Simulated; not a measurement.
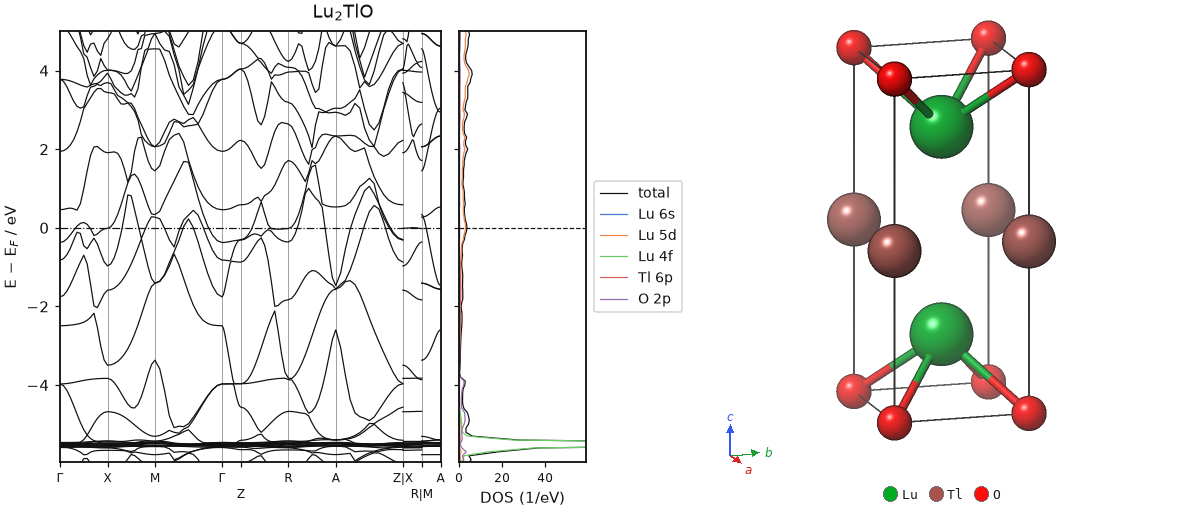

Band structure and density of states, beside the structure. Energies are counted from the Fermi level. The partial curves are projected on Löwdin-orthogonalised atomic shells.

System: Lu2TlO, space group P4/mmm (No. 123), 4 atoms in the cell.

```xyz
4
Lattice="3.1056 0.0000 0.0000 0.0000 3.1056 0.0000 0.0000 0.0000 7.8145" Properties=species:S:1:pos:R:3 pbc="T T T"
Lu    1.5528    1.5528    1.5500
Lu    1.5528    1.5528    6.2645
Tl    0.0000    0.0000    3.9073
O     0.0000    0.0000    0.0000
```

DFT PBE, scalar-relativistic, plane waves, PAW, no spin polarisation, 14×14×6 k mesh, 420 eV cutoff, Gaussian smearing of 0.1 eV.

Q: Does this material conduct, going by its bands?

A: A metal: 3 bands cross the Fermi level along this path.

Q: Which levels at Z lie nearest to the Fermi level?

A: At Z the nearest levels lie 0.30 eV below and 0.59 eV above the Fermi level.

The structure is an invented one, so it need not be a known or stable phase. The electron count is odd and the run has no spin polarisation, so a magnetic state may lie lower. Spin-orbit coupling is left out, which matters for Tl and Lu.

The PBE single point behind this (4 atoms in its input) took 1.7 min (wall time) on one thread of Arm Neoverse V1, with a peak memory of 0.74 GiB. The command was `dft run input.yaml --threads 1 --pin off --max-ram 2048MiB --backend cpu --events-out ev --progress --plain --runs-dir out`. The host was shared, so the time is rough. The program was a development build.
